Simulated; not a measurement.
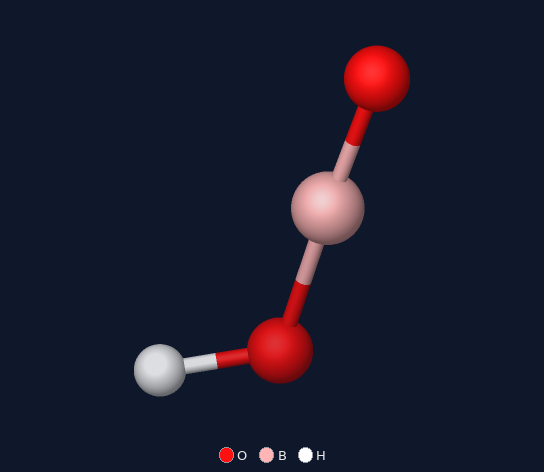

The computed structure is the end point of a PBE-D4/def2-SVP optimisation. No frequency run is at hand to confirm it as a minimum. Level of theory: RKS PBE-D4/def2-SVP.

What does the calculation give?

The species is BHO2.
- dipole moment: 3.59 D

Cost: the run behind this (4 atoms in its input) needed 18 s of wall time on 2 threads of Intel Xeon Platinum 8259CL. The host was shared, so the time is rough. The program was a development build.
